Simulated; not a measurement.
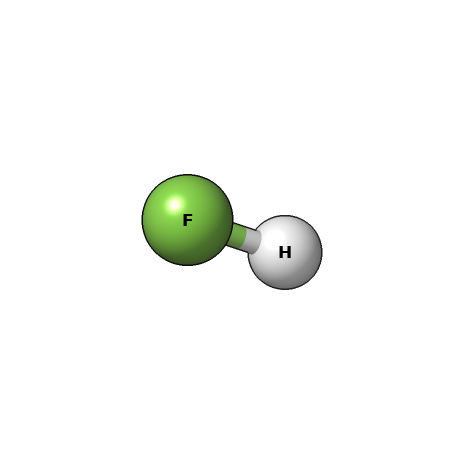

Rendered structure (ball-and-stick style).

The computed structure is the end point of a PBE0-D4/def2-TZVP optimisation.

What does the picture show?

The molecule is HF. This geometry has C∞v symmetry.

The PBE0-D4/def2-TZVP relaxation behind this (2 atoms in its input) took 1 s of wall time on 2 threads of Arm Neoverse V1. The host was shared, and the program was a development build.
